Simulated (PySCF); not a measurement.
# SeO2F2: NMR shieldings, spin-spin couplings, relativistic core levels

What do calculations give for the NMR shieldings, spin-spin couplings, relativistic core levels of SeO2F2 (`O=[Se](=O)(F)F`)?

Programs: PySCF 2.14.0, with routines of our own; each step states its level. All values are computed. Atoms count from 0.

## (1) The starting structure

5 atoms, charge 0, multiplicity 1; geometry from: GFN2-xTB.

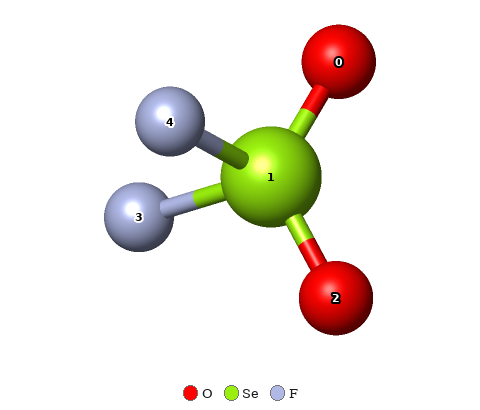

The starting geometry (oxygen red, selenium green, fluorine light blue).

## (2) Optimising the geometry at PBE0-D3(BJ)/def2-SVP

What the job is given:

```
{"job": {"xc": "PBE0", "basis": "def2-SVP", "d3": "d3bj", "grid": 1, "maxiter": 30, "shake": 0.01, "kind": "geom"}, "charge": 0, "multiplicity": 1}
O     -0.244670    -1.227540    -1.061660
Se    -0.081910    -0.194890     0.048280
O     -0.419020    -0.426710     1.506980
F     -0.772940     1.342940    -0.451520
F      1.552120     0.472220    -0.079960
```

Run with:

```console
> OMP_NUM_THREADS=1 python heavy_run.py task.json out
```

This one command runs all jobs of the session in turn.

The log of the run:

```text
step   0  E = -2750.34790152  max force = 0.082819
step   1  E = -2750.34874703  max force = 0.062706
step   2  E = -2750.35683934  max force = 0.029747
step   3  E = -2750.35832344  max force = 0.001997
step   4  E = -2750.35836649  max force = 0.000358
step   5  E = -2750.35836716  max force = 0.000229
optimisation converged
```

It took 13 s on 1 thread of Arm Neoverse V2, shared host; peak memory 0.37 GiB.

The steps of the relaxation:

| step | energy from step 0 (eV) | largest force component (eV/Å) |
| --- | --- | --- |
| 0 | 0.0000 | 4.2587 |
| 1 | -0.0230 | 3.2245 |
| 2 | -0.2432 | 1.5297 |
| 3 | -0.2836 | 0.1027 |
| 4 | -0.2848 | 0.0184 |
| 5 | -0.2848 | 0.0118 |

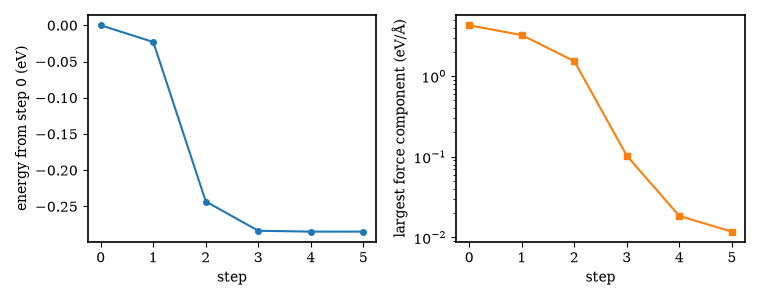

Energy and force, step by step.

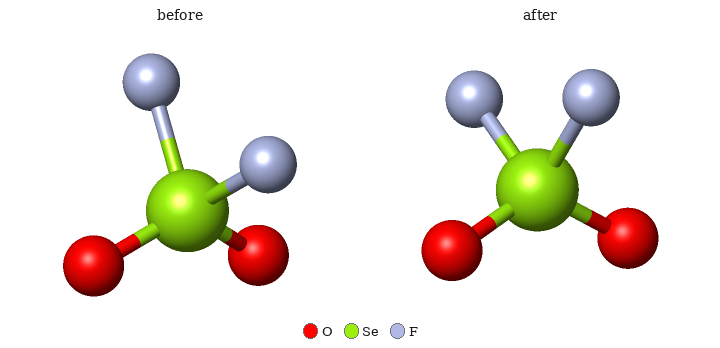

The geometry before (left) and after (right).

Close pairs (by a distance rule), those that changed most:

| bond | before (Å) | after (Å) | change (Å) |
| --- | --- | --- | --- |
| Se1–O2 | 1.515 | 1.575 | +0.060 |
| Se1–F4 | 1.770 | 1.713 | -0.057 |
| O0–Se1 | 1.525 | 1.575 | +0.051 |
| Se1–F3 | 1.758 | 1.713 | -0.045 |

The final coordinates are the input of the step that follows.

| at the end point | value |
| --- | --- |
| point group (found at 0.08 Å tolerance) | C2v |
| rotational constants (GHz, main isotopes) | 4.117, 4.082, 3.932 |
| dipole moment (D) | 0.43 |

## (3) NMR shieldings: PBE0/pcJ-2 Se:dyall-v3z (triple-zeta basis), spin–orbit

What the job is given:

```
{"job": {"kind": "hnmr", "xc": "PBE0", "basis": {"default": "pcJ-2", "Se": "dyall-v3z"}, "rel": "so"}, "charge": 0, "multiplicity": 1}
O      0.188900    -1.264540    -1.089265
Se     0.018413    -0.188066     0.048414
O     -0.066213    -0.445023     1.600398
F     -1.292538     0.826999    -0.382434
F      1.185581     1.037200    -0.215020
```

With the program's defaults for keys left out, this is: PBE0/pcJ-2 Se:dyall-v3z GIAO NMR shielding, X2C with spin-orbit coupling, screened-nuclear two-electron part, Gaussian nuclei, gas phase.

The log of the run:

```text
spin-free SCF
coarse grid: 28296 points
cycle   1  E = -2779.5066349184  dE =  1.203e+00  |g| = 1.326e+00  |ddm| = 2.038e+00
cycle   2  E = -2778.6163731051  dE =  8.903e-01  |g| = 2.699e+00  |ddm| = 1.931e+00
cycle   3  E = -2779.7764336164  dE = -1.160e+00  |g| = 4.074e-01  |ddm| = 1.341e+00
cycle   4  E = -2779.7989114726  dE = -2.248e-02  |g| = 1.653e-01  |ddm| = 2.230e-01
cycle   5  E = -2779.8029587978  dE = -4.047e-03  |g| = 3.118e-02  |ddm| = 6.411e-02
cycle   6  E = -2779.8030207336  dE = -6.194e-05  |g| = 5.739e-03  |ddm| = 1.030e-02
cycle   7  E = -2779.8030264962  dE = -5.763e-06  |g| = 8.434e-04  |ddm| = 3.244e-03
final grid: 58704 points
cycle   8  E = -2779.8031004217  dE = -1.733e-06  |g| = 4.229e-03  |ddm| = 1.542e-03
cycle   9  E = -2779.8030986642  dE =  1.758e-06  |g| = 3.579e-03  |ddm| = 2.280e-03
cycle  10  E = -2779.8030993990  dE = -7.349e-07  |g| = 2.940e-03  |ddm| = 2.871e-03
cycle  11  E = -2779.8031008711  dE = -1.472e-06  |g| = 1.465e-04  |ddm| = 1.302e-03
cycle  12  E = -2779.8031008733  dE = -2.129e-09  |g| = 3.625e-05  |ddm| = 6.104e-05
converged SCF energy = -2779.8031008733
two-component SCF
cycle   1  E = -2779.7469703566  dE = -2.780e+03  |FDS-SDF| = 2.352e+01
cycle   2  E = -2779.8684649858  dE = -1.215e-01  |FDS-SDF| = 8.799e-02
cycle   3  E = -2779.8685576302  dE = -9.264e-05  |FDS-SDF| = 3.552e-03
cycle   4  E = -2779.8685613713  dE = -3.741e-06  |FDS-SDF| = 1.981e-03
cycle   5  E = -2779.8685618822  dE = -5.109e-07  |FDS-SDF| = 1.005e-03
cycle   6  E = -2779.8685621654  dE = -2.832e-07  |FDS-SDF| = 5.017e-04
cycle   7  E = -2779.8685622347  dE = -6.931e-08  |FDS-SDF| = 1.654e-04
cycle   8  E = -2779.8685622534  dE = -1.875e-08  |FDS-SDF| = 1.021e-04
cycle   9  E = -2779.8685622572  dE = -3.764e-09  |FDS-SDF| = 3.249e-05
converged, E = -2779.8685622572

Field gradients (au) and densities at the nuclei (bohr^-3)
atom        Vxx        Vyy        Vzz        centre      nuclear mean
  0 O     -0.8284    -1.1769     2.0052        313.969        313.953
  1 Se     1.0905     1.9896    -3.0801      39511.240      38979.006
  2 O     -0.8278    -1.1770     2.0048        313.968        313.952
  3 F     -1.2011    -1.3441     2.5452        453.055        453.033
  4 F     -1.2004    -1.3438     2.5442        453.054        453.032
without picture change
  1 Se                          -3.2047                     69219.268

Core orbital energies (eV)
atom   shell        mean    spread
  1 Se 1s       -12558.005   0.000
  1 Se 2s        -1633.895   0.000
  1 Se 3s         -228.628   0.000
  1 Se 4s          -30.325   0.000
  1 Se 2p1/2     -1464.712   0.000
  1 Se 2p3/2     -1423.032   0.061
  1 Se 3p1/2      -170.362   0.000
  1 Se 3p3/2      -164.395   0.139
  1 Se 3d3/2       -63.995   0.117
  1 Se 3d5/2       -63.103   0.144

Shielding tensors (ppm)
atom      isotropic    diamagn.    paramagn.     s11        s22        s33       span
  0 O       -21.97      393.02     -414.99    -148.37     -83.58     166.04     314.42
  1 Se      982.67     2863.59    -1880.92     557.85     564.21    1825.96    1268.10
  2 O       -21.88      393.05     -414.93    -148.22     -83.38     165.96     314.17
  3 F        88.72      466.91     -378.19     -69.33     -38.65     374.15     443.48
  4 F        89.07      466.90     -377.83     -68.78     -38.04     374.02     442.80
```

Run time: 2.6 min. Hardware: 1 thread of Arm Neoverse V2, shared host; peak memory 1.6 GiB.

In short:

| quantity | value |
| --- | --- |
| energy from spin-orbit coupling | -0.0655 Eh |

## (4) Spin-spin couplings: PBE0/pcJ-2 Se:dyall-v3z (triple-zeta basis), spin–orbit

What the job is given:

```
{"job": {"kind": "hj", "xc": "PBE0", "basis": {"default": "pcJ-2", "Se": "dyall-v3z"}, "rel": "so", "atoms": [1]}, "charge": 0, "multiplicity": 1}
O      0.188900    -1.264540    -1.089265
Se     0.018413    -0.188066     0.048414
O     -0.066213    -0.445023     1.600398
F     -1.292538     0.826999    -0.382434
F      1.185581     1.037200    -0.215020
```

Level: PBE0/pcJ-2 Se:dyall-v3z indirect spin-spin coupling, X2C with spin-orbit coupling, screened-nuclear two-electron part, Gaussian nuclei, gas phase.

The log of the run:

```text
spin-free SCF
coarse grid: 28296 points
cycle   1  E = -2779.5066349184  dE =  1.203e+00  |g| = 1.326e+00  |ddm| = 2.038e+00
cycle   2  E = -2778.6163731051  dE =  8.903e-01  |g| = 2.699e+00  |ddm| = 1.931e+00
cycle   3  E = -2779.7764336164  dE = -1.160e+00  |g| = 4.074e-01  |ddm| = 1.341e+00
cycle   4  E = -2779.7989114726  dE = -2.248e-02  |g| = 1.653e-01  |ddm| = 2.230e-01
cycle   5  E = -2779.8029587978  dE = -4.047e-03  |g| = 3.118e-02  |ddm| = 6.411e-02
cycle   6  E = -2779.8030207336  dE = -6.194e-05  |g| = 5.739e-03  |ddm| = 1.030e-02
cycle   7  E = -2779.8030264962  dE = -5.763e-06  |g| = 8.434e-04  |ddm| = 3.244e-03
final grid: 58704 points
cycle   8  E = -2779.8031004217  dE = -1.733e-06  |g| = 4.229e-03  |ddm| = 1.542e-03
cycle   9  E = -2779.8030986642  dE =  1.758e-06  |g| = 3.579e-03  |ddm| = 2.280e-03
cycle  10  E = -2779.8030993990  dE = -7.349e-07  |g| = 2.940e-03  |ddm| = 2.871e-03
cycle  11  E = -2779.8031008711  dE = -1.472e-06  |g| = 1.465e-04  |ddm| = 1.302e-03
cycle  12  E = -2779.8031008733  dE = -2.129e-09  |g| = 3.625e-05  |ddm| = 6.104e-05
converged SCF energy = -2779.8031008733
two-component SCF
cycle   1  E = -2779.7469703566  dE = -2.780e+03  |FDS-SDF| = 2.352e+01
cycle   2  E = -2779.8684649858  dE = -1.215e-01  |FDS-SDF| = 8.799e-02
cycle   3  E = -2779.8685576302  dE = -9.264e-05  |FDS-SDF| = 3.552e-03
cycle   4  E = -2779.8685613713  dE = -3.741e-06  |FDS-SDF| = 1.981e-03
cycle   5  E = -2779.8685618822  dE = -5.109e-07  |FDS-SDF| = 1.005e-03
cycle   6  E = -2779.8685621654  dE = -2.832e-07  |FDS-SDF| = 5.017e-04
cycle   7  E = -2779.8685622347  dE = -6.931e-08  |FDS-SDF| = 1.654e-04
cycle   8  E = -2779.8685622534  dE = -1.875e-08  |FDS-SDF| = 1.021e-04
cycle   9  E = -2779.8685622572  dE = -3.764e-09  |FDS-SDF| = 3.249e-05
converged, E = -2779.8685622572

Indirect spin-spin couplings
  i        j     bonds      J/Hz   K/1e19 T2/J   anisotropy/Hz
  1  77Se   0  17O    1      526.17    -1685.99      -540.3
  1  77Se   2  17O    1      526.02    -1685.51      -540.3
  1  77Se   3  19F    1    -1683.72     -777.31       281.2
  1  77Se   4  19F    1    -1685.76     -778.25       282.2
```

Run time: 2.2 min. Hardware: 1 thread of Arm Neoverse V2, shared host; peak memory 1.3 GiB.

Key values:

| quantity | value |
| --- | --- |
| energy from spin-orbit coupling | -0.0655 Eh |

## (5) Relativistic core levels: PBE0/pcJ-2 Se:dyall-v3z (triple-zeta basis), spin–orbit

What the job is given:

```
{"job": {"kind": "hxps", "xc": "PBE0", "basis": {"default": "pcJ-2", "Se": "dyall-v3z"}, "rel": "so", "holes": [[1, "3d"]]}, "charge": 0, "multiplicity": 1}
O      0.188900    -1.264540    -1.089265
Se     0.018413    -0.188066     0.048414
O     -0.066213    -0.445023     1.600398
F     -1.292538     0.826999    -0.382434
F      1.185581     1.037200    -0.215020
```

With the program's defaults for keys left out, this is: PBE0/pcJ-2 Se:dyall-v3z core ionisation, delta-SCF with one localised hole, X2C with spin-orbit coupling, screened-nuclear two-electron part, Gaussian nuclei, gas phase.

The log of the run:

```text
spin-free SCF
coarse grid: 28296 points
cycle   1  E = -2779.5066349184  dE =  1.203e+00  |g| = 1.326e+00  |ddm| = 2.038e+00
cycle   2  E = -2778.6163731051  dE =  8.903e-01  |g| = 2.699e+00  |ddm| = 1.931e+00
cycle   3  E = -2779.7764336164  dE = -1.160e+00  |g| = 4.074e-01  |ddm| = 1.341e+00
cycle   4  E = -2779.7989114726  dE = -2.248e-02  |g| = 1.653e-01  |ddm| = 2.230e-01
cycle   5  E = -2779.8029587978  dE = -4.047e-03  |g| = 3.118e-02  |ddm| = 6.411e-02
cycle   6  E = -2779.8030207336  dE = -6.194e-05  |g| = 5.739e-03  |ddm| = 1.030e-02
cycle   7  E = -2779.8030264962  dE = -5.763e-06  |g| = 8.434e-04  |ddm| = 3.244e-03
final grid: 58704 points
cycle   8  E = -2779.8031004217  dE = -1.733e-06  |g| = 4.229e-03  |ddm| = 1.542e-03
cycle   9  E = -2779.8030986642  dE =  1.758e-06  |g| = 3.579e-03  |ddm| = 2.280e-03
cycle  10  E = -2779.8030993990  dE = -7.349e-07  |g| = 2.940e-03  |ddm| = 2.871e-03
cycle  11  E = -2779.8031008711  dE = -1.472e-06  |g| = 1.465e-04  |ddm| = 1.302e-03
cycle  12  E = -2779.8031008733  dE = -2.129e-09  |g| = 3.625e-05  |ddm| = 6.104e-05
converged SCF energy = -2779.8031008733
two-component SCF
cycle   1  E = -2779.7469703566  dE = -2.780e+03  |FDS-SDF| = 2.352e+01
cycle   2  E = -2779.8684649858  dE = -1.215e-01  |FDS-SDF| = 8.799e-02
cycle   3  E = -2779.8685576302  dE = -9.264e-05  |FDS-SDF| = 3.552e-03
cycle   4  E = -2779.8685613713  dE = -3.741e-06  |FDS-SDF| = 1.981e-03
cycle   5  E = -2779.8685618822  dE = -5.109e-07  |FDS-SDF| = 1.005e-03
cycle   6  E = -2779.8685621654  dE = -2.832e-07  |FDS-SDF| = 5.017e-04
cycle   7  E = -2779.8685622347  dE = -6.931e-08  |FDS-SDF| = 1.654e-04
cycle   8  E = -2779.8685622534  dE = -1.875e-08  |FDS-SDF| = 1.021e-04
cycle   9  E = -2779.8685622572  dE = -3.764e-09  |FDS-SDF| = 3.249e-05
converged, E = -2779.8685622572

Field gradients (au) and densities at the nuclei (bohr^-3)
atom        Vxx        Vyy        Vzz        centre      nuclear mean
  0 O     -0.8284    -1.1769     2.0052        313.969        313.953
  1 Se     1.0905     1.9896    -3.0801      39511.240      38979.006
  2 O     -0.8278    -1.1770     2.0048        313.968        313.952
  3 F     -1.2011    -1.3441     2.5452        453.055        453.033
  4 F     -1.2004    -1.3438     2.5442        453.054        453.032
without picture change
  1 Se                          -3.2047                     69219.268

Core orbital energies (eV)
atom   shell        mean    spread
  1 Se 1s       -12558.005   0.000
  1 Se 2s        -1633.895   0.000
  1 Se 3s         -228.628   0.000
  1 Se 4s          -30.325   0.000
  1 Se 2p1/2     -1464.712   0.000
  1 Se 2p3/2     -1423.032   0.061
  1 Se 3p1/2      -170.362   0.000
  1 Se 3p3/2      -164.395   0.139
  1 Se 3d3/2       -63.995   0.117
  1 Se 3d5/2       -63.103   0.144

hole in 3d5/2 of atom 1
cycle   1  E = -2777.0099614656  dE = -2.777e+03  |FDS-SDF| = 2.100e+00
cycle   2  E = -2776.8599441775  dE =  1.500e-01  |FDS-SDF| = 2.537e+00
cycle   3  E = -2777.3191539443  dE = -4.592e-01  |FDS-SDF| = 3.925e-01
cycle   4  E = -2777.3372448807  dE = -1.809e-02  |FDS-SDF| = 1.798e-01
cycle   5  E = -2777.3417788202  dE = -4.534e-03  |FDS-SDF| = 7.619e-02
cycle   6  E = -2777.3426308806  dE = -8.521e-04  |FDS-SDF| = 5.639e-03
cycle   7  E = -2777.3426359517  dE = -5.071e-06  |FDS-SDF| = 4.295e-03
cycle   8  E = -2777.3426393765  dE = -3.425e-06  |FDS-SDF| = 1.345e-03
cycle   9  E = -2777.3426402095  dE = -8.330e-07  |FDS-SDF| = 3.485e-04
cycle  10  E = -2777.3426403383  dE = -1.288e-07  |FDS-SDF| = 1.738e-04
cycle  11  E = -2777.3426403811  dE = -4.284e-08  |FDS-SDF| = 8.638e-05
converged, E = -2777.3426403811

Core binding energies (eV)
atom   line    delta-SCF   -orbital   splitting
  1 Se 3d5/2      68.664      63.10     0.892
```

Run time: 1.7 min. Hardware: 1 thread of Arm Neoverse V2, shared host; peak memory 1.5 GiB.

In short:

| quantity | value |
| --- | --- |
| energy from spin-orbit coupling | -0.0655 Eh |

## (6) Results

| quantity | value |
| --- | --- |
| point group | C2v |
| rotational constants (main isotopes) | 4.12, 4.08, 3.93 GHz |
| energy from spin-orbit coupling (step 3, PBE0/pcJ-2 Se:dyall-v3z (triple-zeta basis), spin–orbit) | -0.0655 Eh |
| shieldings (step 3, PBE0/pcJ-2 Se:dyall-v3z (triple-zeta basis), spin–orbit) | O0 -22.0, Se1 982.7, O2 -21.9, F3 88.7, F4 89.1 ppm |
| energy from spin-orbit coupling (step 4, PBE0/pcJ-2 Se:dyall-v3z (triple-zeta basis), spin–orbit) | -0.0655 Eh |
| largest reduced coupling (step 4, PBE0/pcJ-2 Se:dyall-v3z (triple-zeta basis), spin–orbit) | Se1–O0: J = 526.2 Hz, K = -1686·10¹⁹ T²/J |
| Se1 3d5/2 binding energy (step 5, PBE0/pcJ-2 Se:dyall-v3z (triple-zeta basis), spin–orbit) | 68.7 eV, 3d3/2 69.6 eV |
| energy from spin-orbit coupling (step 5, PBE0/pcJ-2 Se:dyall-v3z (triple-zeta basis), spin–orbit) | -0.0655 Eh |

Relaxing lowered the energy by 0.285 eV in 5 steps; the bonded pair that moved most is Se1–O2, from 1.515 to 1.575 Å. In step 3, Se1 has the widest tensor, 1268 ppm.
